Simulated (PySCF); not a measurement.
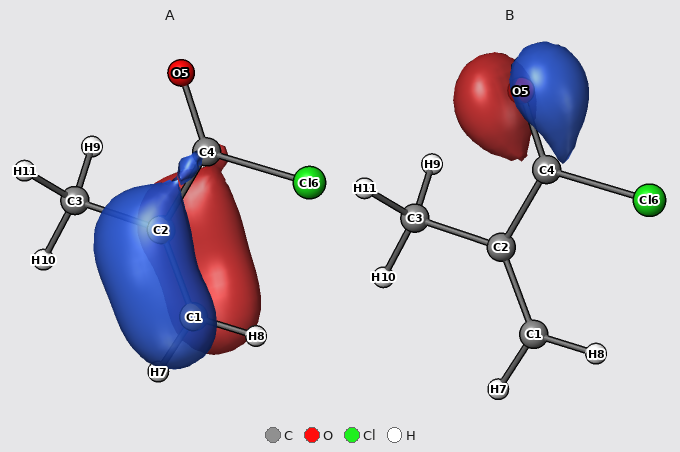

Figure. C₄H₅ClO, SMILES `C=C(C)C(=O)Cl`. Pipek–Mezey orbitals, occupied; each surface holds about 70 % of the orbital's density. Energies are diagonal elements of the Fock matrix.

PySCF calculation, TPSS/def2-TZVP, gas phase; geometry: GFN2-xTB. No frequency check shows the geometry to be a minimum. GFN2-xTB bond lengths at metals and heavier atoms can be off by up to 0.1 Å and shapes distorted, which carries into these values.

Input script:

```python
import numpy as np
from pyscf import gto, scf, dft, lo
from pyscf.data.elements import chemcore

def solve(mol, dm0=None, hcore=None):
    mf = (dft.UKS if mol.spin else dft.RKS)(mol, xc='tpss')
    mf.grids.level = 3
    mf = mf.density_fit(auxbasis='def2-universal-jkfit')
    mf.conv_tol, mf.max_cycle = 1e-8, 80
    if hcore is not None:
        mf.get_hcore = lambda *args: hcore
    mf.kernel(dm0)
    if not mf.converged:
        mf = mf.newton().run(mf.mo_coeff, mf.mo_occ, max_cycle=30)
    assert mf.converged, 'SCF not converged'
    return mf

mol = gto.M(atom='''
C     -0.85524    -1.67013     0.00047
C     -0.94373    -0.34224     0.00011
C     -2.24471     0.40139    -0.00049
C      0.22783     0.54637     0.00024
O      0.21436     1.73550     0.00055
Cl     1.79543    -0.28423    -0.00031
H     -1.74043    -2.28310     0.00034
H      0.09065    -2.18212     0.00086
H     -2.30403     1.04350    -0.87757
H     -3.08388    -0.28723    -0.00024
H     -2.30432     1.04458     0.87551
''', basis='def2-tzvp', charge=0, spin=0, verbose=4)
mf = solve(mol)
occ_all = mf.mo_coeff[:, mf.mo_occ > 0]
occ = occ_all[:, chemcore(mol):]
pm = lo.PM(mol, occ, pop_method='meta_lowdin')
loc = pm.kernel()
for _ in range(5):
    new, stable = pm.stability_jacobi(return_status=True)
    if stable:
        break
    loc = pm.kernel(new)
fock, s = mf.get_fock(), mf.get_ovlp()
ortho = lo.orth_ao(mol, 'meta_lowdin')
labels = mol.ao_labels(fmt=None)
vir = loc[:, :0]
both = np.hstack([loc, vir])
p = (ortho.T @ s @ both) ** 2
pop = np.array([p[[l[0] == a for l in labels]].sum(0) for a in range(mol.natm)])
spd = np.array([[p[[l[0] == a and l[2][-1] == k for l in labels]].sum(0) for k in 'spd'] for a in range(mol.natm)])
eps = np.einsum('pi,pq,qi->i', both, fock, both)
for i in np.argsort(eps):
    top = np.argsort(-pop[:, i])[:3]
    print('%3d %s %9.4f Eh ' % (i + 1, 'occ' if i < loc.shape[1] else 'vir', eps[i]), '  '.join('%s%d %.3f' % (mol.atom_symbol(a), a + 1, pop[a, i]) for a in top))
np.savez('result.npz', c=both, nocc=loc.shape[1], pop=pop, spd=spd, eps=eps, e=mf.e_tot)
```

Run with:

```sh
OMP_NUM_THREADS=1 python input.py
```

The run took 2.1 min on 1 thread of Intel(R) Xeon(R) Processor @ 2.50GHz (Skylake/Cascade Lake), with other jobs on the host, peak memory 0.82 GiB.

Name the orbitals, with their atomic make-up and energies.

By panel:
- A: π bond C2–C1 (C2 48 %, C1 44 %, C4 5 %; −8.1 eV)
- B: lone pair on O5 (p-type) (O5 88 %, C4 8 %; −8.4 eV)
